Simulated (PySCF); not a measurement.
# C₂H₇BrSi₂: core binding energies at several levels of theory, part 3 of 4

PySCF 2.14.0. Atoms count from 0. Earlier steps stand in the parts before.

**7. Core-electron binding energies: HF, X2C**

What the job is given:

```
{"job": {"kind": "xps", "xc": "HF"}, "charge": 0, "multiplicity": 1}
Si    -1.455146    -0.115308    -0.292803
C      0.388195    -0.355097    -0.535347
C      1.314887    -0.058627     0.390728
Si     3.155885    -0.296271     0.183505
Br     3.554288    -1.319613    -1.757458
H     -1.698793     0.468097     1.060741
H     -2.006036     0.798701    -1.339921
H     -2.165665    -1.426035    -0.407670
H      0.732629    -0.768542    -1.495134
H      0.989834     0.360181     1.355976
H      3.711568    -1.148797     1.272913
H      3.875958     1.009887     0.176436
```

With the program's defaults for keys left out, this is: delta-SCF UKS HF, pcX-2 on the ionised atom, pcseg-1 elsewhere, spin-free X2C.

The log of the run:

```text
ground state, core basis on atom 0 (Si), 168 functions
  cycle   1  E = -3255.67188542  |g| = 3.93e-01
  cycle   2  E = -3255.73699038  |g| = 1.41e-01
  cycle   3  E = -3255.74431134  |g| = 5.08e-02
  cycle   4  E = -3255.74544682  |g| = 1.31e-02
  cycle   5  E = -3255.74550204  |g| = 3.18e-03
  cycle   6  E = -3255.74550795  |g| = 1.01e-03
  cycle   7  E = -3255.74550857  |g| = 2.98e-04
  E(ground) = -3255.74550857 Eh
hole in Si 1s of atom 0
  cycle   1  E = -3186.79905715  |g| = 4.32e+00
  cycle   2  E = -3187.75164664  |g| = 1.00e+00
  cycle   3  E = -3187.84820374  |g| = 8.90e-02
  cycle   4  E = -3187.85065420  |g| = 3.18e-02
  cycle   5  E = -3187.85119208  |g| = 7.32e-03
  cycle   6  E = -3187.85126792  |g| = 3.81e-03
  cycle   7  E = -3187.85129217  |g| = 1.87e-03
  cycle   8  E = -3187.85130143  |g| = 1.02e-03
  cycle   9  E = -3187.85130486  |g| = 6.73e-04
  cycle  10  E = -3187.85130713  |g| = 5.39e-04
  cycle  11  E = -3187.85130866  |g| = 5.15e-04
  cycle  12  E = -3187.85131051  |g| = 5.05e-04
  cycle  13  E = -3187.85131632  |g| = 4.78e-04
  E(ion) = -3187.85131632 Eh   <S^2> = 0.7557   hole on atom = 1.000   binding energy = 1847.495 eV
hole in Si 2p of atom 0
  cycle   1  E = -3251.51049195  |g| = 1.20e+00
  cycle   2  E = -3251.80195728  |g| = 3.93e-01
  cycle   3  E = -3251.83037197  |g| = 4.15e-02
  cycle   4  E = -3251.83135099  |g| = 2.39e-02
  cycle   5  E = -3251.83172549  |g| = 7.56e-03
  cycle   6  E = -3251.83184806  |g| = 4.05e-03
  cycle   7  E = -3251.83188467  |g| = 1.78e-03
  cycle   8  E = -3251.83189263  |g| = 8.95e-04
  cycle   9  E = -3251.83189514  |g| = 5.50e-04
  cycle  10  E = -3251.83189643  |g| = 4.53e-04
  E(ion) = -3251.83189643 Eh   <S^2> = 0.7615   hole on atom = 1.002   binding energy = 106.495 eV
  2p3/2 = 106.293 eV   2p1/2 = 106.887 eV
ground state, core basis on atom 1 (C), 157 functions
  cycle   1  E = -3255.68009553  |g| = 2.80e-02
  cycle   2  E = -3255.68020592  |g| = 5.04e-03
  cycle   3  E = -3255.68021384  |g| = 2.55e-03
  cycle   4  E = -3255.68021577  |g| = 5.47e-04
  cycle   5  E = -3255.68021595  |g| = 1.70e-04
  E(ground) = -3255.68021595 Eh
hole in C 1s of atom 1
  cycle   1  E = -3244.42835917  |g| = 1.50e+00
  cycle   2  E = -3244.71524367  |g| = 9.28e-01
  cycle   3  E = -3245.00842105  |g| = 1.37e-01
  cycle   4  E = -3245.01793702  |g| = 4.15e-02
  cycle   5  E = -3245.01938399  |g| = 2.27e-02
  cycle   6  E = -3245.02088879  |g| = 1.65e-02
  cycle   7  E = -3245.02231239  |g| = 1.31e-02
  cycle   8  E = -3245.02366753  |g| = 9.28e-03
  cycle   9  E = -3245.02456255  |g| = 3.82e-03
  cycle  10  E = -3245.02463875  |g| = 1.15e-03
  cycle  11  E = -3245.02464455  |g| = 3.33e-04
  E(ion) = -3245.02464455 Eh   <S^2> = 1.0007   hole on atom = 1.000   binding energy = 289.953 eV
ground state, core basis on atom 2 (C), 157 functions
  cycle   1  E = -3255.68031716  |g| = 2.82e-02
  cycle   2  E = -3255.68041058  |g| = 7.91e-03
  cycle   3  E = -3255.68042356  |g| = 3.96e-03
  cycle   4  E = -3255.68042761  |g| = 3.20e-04
  E(ground) = -3255.68042761 Eh
hole in C 1s of atom 2
  cycle   1  E = -3244.42722842  |g| = 1.50e+00
  cycle   2  E = -3244.71602786  |g| = 9.25e-01
  cycle   3  E = -3245.00831567  |g| = 1.33e-01
  cycle   4  E = -3245.01732222  |g| = 3.84e-02
  cycle   5  E = -3245.01860297  |g| = 2.14e-02
  cycle   6  E = -3245.01988183  |g| = 1.46e-02
  cycle   7  E = -3245.02096249  |g| = 1.07e-02
  cycle   8  E = -3245.02178436  |g| = 6.68e-03
  cycle   9  E = -3245.02222002  |g| = 2.49e-03
  cycle  10  E = -3245.02225065  |g| = 7.74e-04
  cycle  11  E = -3245.02225284  |g| = 2.68e-04
  E(ion) = -3245.02225284 Eh   <S^2> = 0.9316   hole on atom = 1.000   binding energy = 290.024 eV
ground state, core basis on atom 3 (Si), 168 functions
  cycle   1  E = -3255.74754329  |g| = 7.36e-02
  cycle   2  E = -3255.74777726  |g| = 8.97e-03
  cycle   3  E = -3255.74779389  |g| = 3.43e-03
  cycle   4  E = -3255.74779726  |g| = 8.83e-04
  cycle   5  E = -3255.74779765  |g| = 3.07e-04
  E(ground) = -3255.74779765 Eh
hole in Si 1s of atom 3
  cycle   1  E = -3186.75862410  |g| = 4.32e+00
  cycle   2  E = -3187.66360336  |g| = 1.06e+00
  cycle   3  E = -3187.80485107  |g| = 1.60e-01
  cycle   4  E = -3187.81664720  |g| = 5.40e-02
  cycle   5  E = -3187.81833312  |g| = 9.33e-03
  cycle   6  E = -3187.81843280  |g| = 5.09e-03
  cycle   7  E = -3187.81846880  |g| = 2.08e-03
  cycle   8  E = -3187.81848169  |g| = 1.04e-03
  cycle   9  E = -3187.81848590  |g| = 6.50e-04
  cycle  10  E = -3187.81848789  |g| = 4.91e-04
  E(ion) = -3187.81848789 Eh   <S^2> = 0.7555   hole on atom = 1.000   binding energy = 1848.451 eV
hole in Si 2p of atom 3
  cycle   1  E = -3251.47286170  |g| = 1.21e+00
  cycle   2  E = -3251.73654524  |g| = 4.63e-01
  cycle   3  E = -3251.79864857  |g| = 7.29e-02
  cycle   4  E = -3251.80181186  |g| = 2.61e-02
  cycle   5  E = -3251.80235313  |g| = 8.99e-03
  cycle   6  E = -3251.80249407  |g| = 5.78e-03
  cycle   7  E = -3251.80257613  |g| = 3.01e-03
  cycle   8  E = -3251.80259635  |g| = 2.14e-03
  cycle   9  E = -3251.80260232  |g| = 8.27e-04
  cycle  10  E = -3251.80260476  |g| = 4.00e-04
  E(ion) = -3251.80260476 Eh   <S^2> = 0.7669   hole on atom = 1.002   binding energy = 107.354 eV
  2p3/2 = 107.129 eV   2p1/2 = 107.724 eV
```

Run time: 82 s. Hardware: 1 thread of Arm Neoverse N1, shared host; peak memory 0.64 GiB.

The holes in one table. −ε is the ground-state orbital energy:

```csv
hole,stands for,environment,ΔSCF (eV; 2p as the shell's mean),−ε (eV),⟨S²⟩
Si1s on Si0,Si0,"silicon bonded to C, 3 H",1847.50,1876.1,0.756
Si2p on Si0,Si0,"silicon bonded to C, 3 H",106.49,115.2,0.761
C1s on C1,C1,alkene CH,289.95 (doubtful),306.2,1.001
C1s on C2,C2,alkene CH,290.02 (doubtful),306.2,0.932
Si1s on Si3,Si3,"silicon bonded to C, Br, 2 H",1848.45,1877.3,0.755
Si2p on Si3,Si3,"silicon bonded to C, Br, 2 H",107.33,116.3,0.767
```

Doubtful: the ion did not converge, its hole moved, or its ⟨S²⟩ is well above 0.75.

With the spin-orbit splitting: Si0 2p3/2 106.29, 2p1/2 106.89 eV; Si3 2p3/2 107.13, 2p1/2 107.72 eV. The table gives each 2p level as the mean over the whole 2p shell (two parts 2p3/2, one part 2p1/2), which differs a little from the single hole in the log.

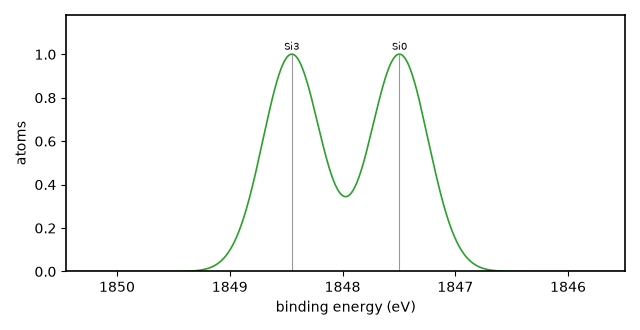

The Si1s photoelectron lines, weighted by the number of atoms. Lines are broadened to a width of 0.60 eV (Gaussian).

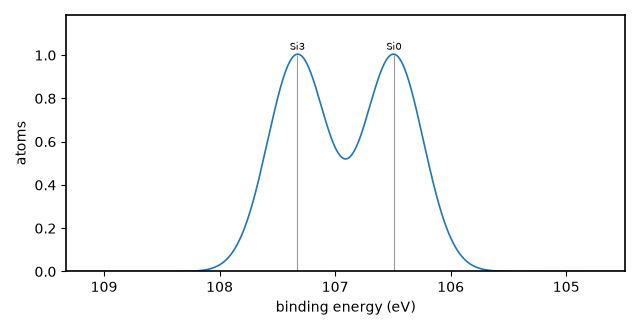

The Si2p photoelectron lines, weighted by the number of atoms. Lines are broadened to a width of 0.60 eV (Gaussian).

**8. Core holes by ΔSCF: SCAN, X2C**

Same as in step 7 but for these lines:

```diff
@@ -1,2 +1,2 @@
-{"job": {"kind": "xps", "xc": "HF"}, "charge": 0, "multiplicity": 1}
+{"job": {"kind": "xps", "basis": "pcX-1"}, "charge": 0, "multiplicity": 1}
 Si    -1.455146    -0.115308    -0.292803
```

Method: delta-SCF UKS SCAN, pcX-1 on the ionised atom, pcseg-1 elsewhere, spin-free X2C.

The log of the run:

```text
ground state, core basis on atom 0 (Si), 148 functions
  cycle   1  E = -3259.15747708  |g| = 3.88e-01
  cycle   2  E = -3259.11915818  |g| = 5.17e-01
  cycle   3  E = -3259.20035700  |g| = 6.99e-02
  cycle   4  E = -3259.20117263  |g| = 5.31e-02
  cycle   5  E = -3259.20193095  |g| = 1.25e-02
  cycle   6  E = -3259.20198052  |g| = 3.00e-03
  cycle   7  E = -3259.20198139  |g| = 9.49e-04
  cycle   8  E = -3259.20198016  |g| = 2.26e-04
  E(ground) = -3259.37238232 Eh
hole in Si 1s of atom 0
  cycle   1  E = -3190.27256587  |g| = 4.35e+00
  cycle   2  E = -3187.68306233  |g| = 2.73e+00
  cycle   3  E = -3176.54709427  |g| = 3.00e+00
  cycle   4  E = -3191.09823018  |g| = 5.59e-01
  cycle   5  E = -3191.02219731  |g| = 6.89e-01
  cycle   6  E = -3191.32305068  |g| = 1.20e-01
  cycle   7  E = -3191.33019458  |g| = 5.04e-02
  cycle   8  E = -3191.33171110  |g| = 1.30e-02
  cycle   9  E = -3191.33180444  |g| = 3.44e-03
  cycle  10  E = -3191.33181701  |g| = 1.13e-03
  cycle  11  E = -3191.33181438  |g| = 5.16e-04
  cycle  12  E = -3191.33181447  |g| = 2.23e-04
  E(ion) = -3191.51043040 Eh   <S^2> = 0.7524   hole on atom = 1.000   binding energy = 1846.618 eV
hole in Si 2p of atom 0
  cycle   1  E = -3254.92864002  |g| = 1.22e+00
  cycle   2  E = -3252.98570568  |g| = 1.59e+00
  cycle   3  E = -3254.90531276  |g| = 6.61e-01
  cycle   4  E = -3255.21047929  |g| = 2.50e-01
  cycle   5  E = -3255.23118063  |g| = 1.88e-01
  cycle   6  E = -3255.25160278  |g| = 3.51e-02
  cycle   7  E = -3255.25231866  |g| = 1.53e-02
  cycle   8  E = -3255.25246993  |g| = 4.04e-03
  cycle   9  E = -3255.25247526  |g| = 1.62e-03
  cycle  10  E = -3255.25247991  |g| = 5.29e-04
  cycle  11  E = -3255.25247596  |g| = 2.56e-04
  E(ion) = -3255.43419850 Eh   <S^2> = 0.7522   hole on atom = 1.002   binding energy = 107.163 eV
  2p3/2 = 106.948 eV   2p1/2 = 107.568 eV
ground state, core basis on atom 1 (C), 136 functions
  cycle   1  E = -3259.10383381  |g| = 4.89e-02
  cycle   2  E = -3259.10326495  |g| = 6.69e-02
  cycle   3  E = -3259.10433008  |g| = 2.06e-02
  cycle   4  E = -3259.10446192  |g| = 5.43e-03
  cycle   5  E = -3259.10446387  |g| = 1.98e-03
  cycle   6  E = -3259.10447284  |g| = 1.21e-04
  E(ground) = -3259.31718551 Eh
hole in C 1s of atom 1
  cycle   1  E = -3247.84287619  |g| = 1.51e+00
  cycle   2  E = -3245.50874104  |g| = 2.30e+00
  cycle   3  E = -3248.13744409  |g| = 6.51e-01
  cycle   4  E = -3248.29990869  |g| = 5.07e-01
  cycle   5  E = -3248.41622455  |g| = 1.97e-01
  cycle   6  E = -3248.43573121  |g| = 2.65e-02
  cycle   7  E = -3248.43614277  |g| = 9.89e-03
  cycle   8  E = -3248.43624600  |g| = 5.46e-03
  cycle   9  E = -3248.43629001  |g| = 3.23e-03
  cycle  10  E = -3248.43631351  |g| = 1.82e-03
  cycle  11  E = -3248.43632591  |g| = 8.47e-04
  cycle  12  E = -3248.43632915  |g| = 5.20e-04
  cycle  13  E = -3248.43632935  |g| = 1.17e-04
  E(ion) = -3248.64744638 Eh   <S^2> = 0.8070   hole on atom = 1.000   binding energy = 290.338 eV
ground state, core basis on atom 2 (C), 136 functions
  cycle   1  E = -3259.10340710  |g| = 6.14e-02
  cycle   2  E = -3259.09920745  |g| = 1.37e-01
  cycle   3  E = -3259.10432412  |g| = 7.11e-03
  cycle   4  E = -3259.10433418  |g| = 3.96e-03
  cycle   5  E = -3259.10434302  |g| = 9.76e-04
  cycle   6  E = -3259.10433913  |g| = 2.09e-04
  E(ground) = -3259.31716378 Eh
hole in C 1s of atom 2
  cycle   1  E = -3247.84142769  |g| = 1.51e+00
  cycle   2  E = -3245.43936022  |g| = 2.29e+00
  cycle   3  E = -3248.13417630  |g| = 6.52e-01
  cycle   4  E = -3248.35266311  |g| = 4.05e-01
  cycle   5  E = -3248.41533741  |g| = 1.91e-01
  cycle   6  E = -3248.43358589  |g| = 4.14e-02
  cycle   7  E = -3248.43467323  |g| = 1.26e-02
  cycle   8  E = -3248.43481779  |g| = 4.40e-03
  cycle   9  E = -3248.43484963  |g| = 2.40e-03
  cycle  10  E = -3248.43486392  |g| = 1.15e-03
  cycle  11  E = -3248.43486787  |g| = 4.19e-04
  E(ion) = -3248.64597288 Eh   <S^2> = 0.7945   hole on atom = 1.000   binding energy = 290.378 eV
ground state, core basis on atom 3 (Si), 148 functions
  cycle   1  E = -3259.20048677  |g| = 1.85e-01
  cycle   2  E = -3259.19902901  |g| = 8.71e-02
  cycle   3  E = -3259.19652755  |g| = 1.25e-01
  cycle   4  E = -3259.20098901  |g| = 1.40e-02
  cycle   5  E = -3259.20103821  |g| = 5.24e-03
  cycle   6  E = -3259.20104677  |g| = 3.66e-04
  E(ground) = -3259.37212455 Eh
hole in Si 1s of atom 3
  cycle   1  E = -3190.23547275  |g| = 4.35e+00
  cycle   2  E = -3188.32536139  |g| = 2.55e+00
  cycle   3  E = -3171.72643906  |g| = 3.63e+00
  cycle   4  E = -3190.92213784  |g| = 7.16e-01
  cycle   5  E = -3191.03935091  |g| = 6.02e-01
  cycle   6  E = -3191.29483743  |g| = 1.03e-01
  cycle   7  E = -3191.29771608  |g| = 8.94e-02
  cycle   8  E = -3191.30188862  |g| = 2.59e-02
  cycle   9  E = -3191.30232275  |g| = 4.52e-03
  cycle  10  E = -3191.30233198  |g| = 2.38e-03
  cycle  11  E = -3191.30233439  |g| = 5.35e-04
  cycle  12  E = -3191.30233865  |g| = 1.83e-04
  E(ion) = -3191.47945591 Eh   <S^2> = 0.7525   hole on atom = 1.000   binding energy = 1847.454 eV
hole in Si 2p of atom 3
  cycle   1  E = -3254.89169273  |g| = 1.23e+00
  cycle   2  E = -3254.37789484  |g| = 1.35e+00
  cycle   3  E = -3255.02156481  |g| = 5.39e-01
  cycle   4  E = -3255.19458584  |g| = 2.28e-01
  cycle   5  E = -3255.21749917  |g| = 1.04e-01
  cycle   6  E = -3255.22410653  |g| = 1.70e-02
  cycle   7  E = -3255.22428816  |g| = 4.33e-03
  cycle   8  E = -3255.22429891  |g| = 1.45e-03
  cycle   9  E = -3255.22430041  |g| = 4.41e-04
  E(ion) = -3255.40470820 Eh   <S^2> = 0.7521   hole on atom = 1.003   binding energy = 107.959 eV
  2p3/2 = 107.679 eV   2p1/2 = 108.305 eV
```

Wall time 57 s (1 thread of Arm Neoverse N1, shared host); peak memory 0.47 GiB.

Binding energies by hole, beside the orbital energy of the ground state; the difference holds orbital relaxation and, for a density functional, its self-interaction error:

```csv
hole,stands for,environment,ΔSCF (eV; 2p as the shell's mean),−ε (eV),⟨S²⟩
Si1s on Si0,Si0,"silicon bonded to C, 3 H",1846.62,1793.5,0.752
Si2p on Si0,Si0,"silicon bonded to C, 3 H",107.16,96.4,0.752
C1s on C1,C1,alkene CH,290.34,274.1,0.807
C1s on C2,C2,alkene CH,290.38,274.1,0.795
Si1s on Si3,Si3,"silicon bonded to C, Br, 2 H",1847.45,1794.5,0.752
Si2p on Si3,Si3,"silicon bonded to C, Br, 2 H",107.89,97.3,0.752
```

With the spin-orbit splitting: Si0 2p3/2 106.95, 2p1/2 107.57 eV; Si3 2p3/2 107.68, 2p1/2 108.30 eV. The table gives each 2p level as the mean over the whole 2p shell (two parts 2p3/2, one part 2p1/2), which differs a little from the single hole in the log.

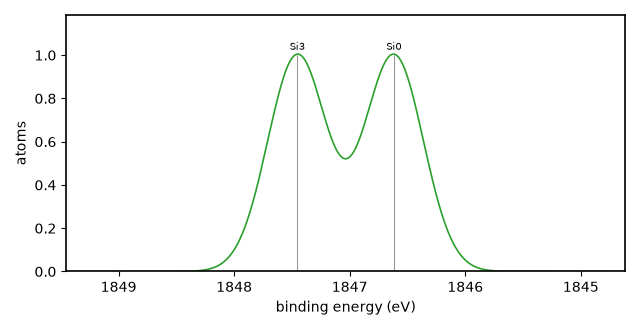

The Si1s photoelectron lines, weighted by the number of atoms. Lines are broadened to a width of 0.60 eV (Gaussian).

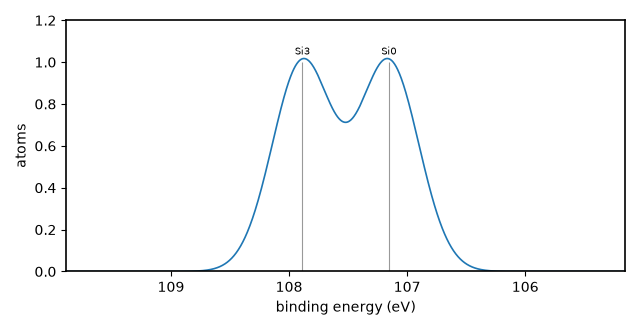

The Si2p photoelectron lines, weighted by the number of atoms. Lines are broadened to a width of 0.60 eV (Gaussian).

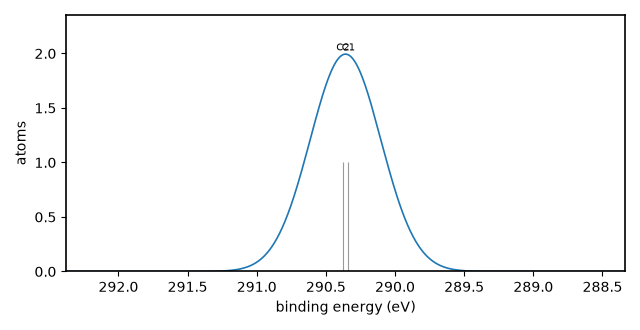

The C1s photoelectron lines, weighted by the number of atoms. Lines are broadened to a width of 0.60 eV (Gaussian).

(Part 3 of 4 ends here.)
